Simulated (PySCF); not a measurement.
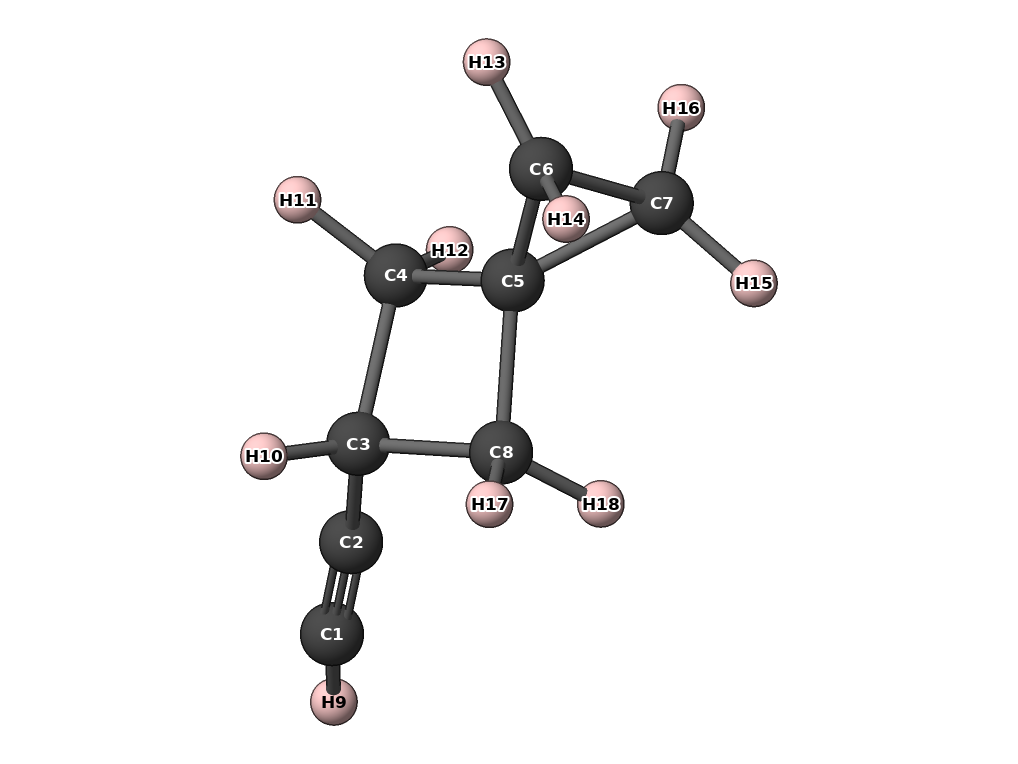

The questions are on isotropic NMR shieldings of the H atoms. Geometry: a frame of a GFN2-xTB molecular-dynamics simulation, not a minimum. Method: GIAO PBE0/pcSseg-1 NMR shielding, non-relativistic, gas phase (PySCF 2.14.0).

Question: Which H atom is the most shielded (lowest chemical shift)?

Answer: H13 (31.74 ppm).

Question: Which H atom is the least shielded (highest chemical shift)?

Answer: H18 (29.10 ppm).

Question: How wide is the range of H shifts?

Answer: 2.64 ppm.

List the isotropic NMR shieldings of the H atoms.

```json
{"atom": "H9", "σ (ppm)": "29.94"}
{"atom": "H10", "σ (ppm)": "29.60"}
{"atom": "H11", "σ (ppm)": "29.32"}
{"atom": "H12", "σ (ppm)": "29.22"}
{"atom": "H13", "σ (ppm)": "31.74"}
{"atom": "H14", "σ (ppm)": "31.09"}
{"atom": "H15", "σ (ppm)": "31.14"}
{"atom": "H16", "σ (ppm)": "29.71"}
{"atom": "H17", "σ (ppm)": "29.29"}
{"atom": "H18", "σ (ppm)": "29.10"}
```

Timing: the PBE0/pcSseg-1 NMR shielding run behind this (18 atoms in its input) took 24 s of wall time on one thread of Intel Xeon Platinum 8488C, with a peak memory of 0.89 GiB. The host was shared with other jobs, which can slow a run.
